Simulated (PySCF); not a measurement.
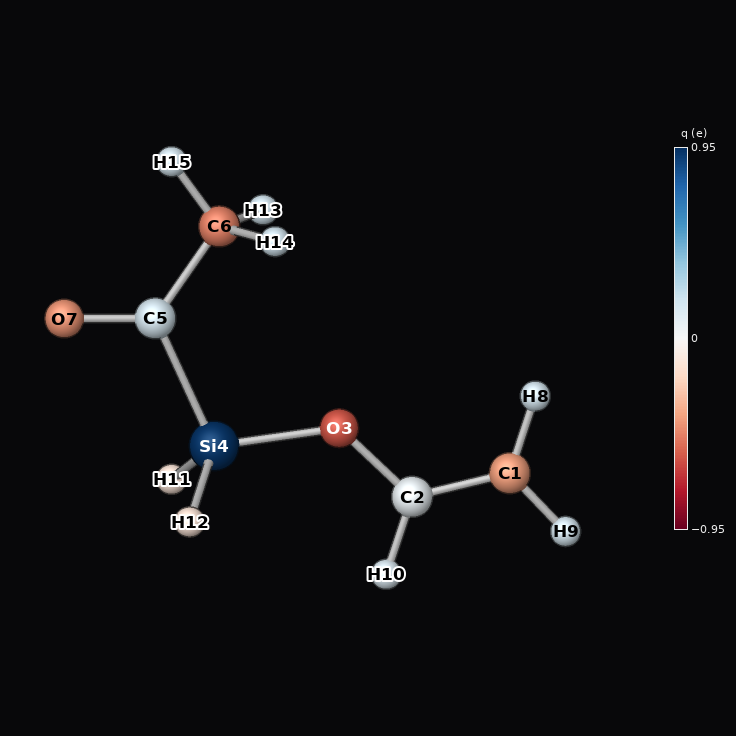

Atoms are coloured by their IAO charges. The computed structure is the end point of a PBE0-D3(BJ)/def2-SVP optimisation. No frequency run is at hand to confirm it as a minimum. Method: PBE0/pcSseg-1 in chloroform (IEF-PCM) (PySCF 2.14.0).

List the IAO charges.

| atom | value (e) |
| --- | --- |
| C1 | −0.39 |
| C2 | 0.06 |
| O3 | −0.59 |
| Si4 | 0.92 |
| C5 | 0.16 |
| C6 | −0.47 |
| O7 | −0.42 |
| H8 | 0.16 |
| H9 | 0.16 |
| H10 | 0.14 |
| H11 | −0.12 |
| H12 | −0.12 |
| H13 | 0.18 |
| H14 | 0.18 |
| H15 | 0.16 |

Cost: the PBE0/pcSseg-1 NMR shielding run behind this (15 atoms in its input) took 53 s (wall time) on one thread of Intel Xeon at 2.5 GHz, with a peak memory of 0.95 GiB. The host was shared with other jobs, which can slow a run.
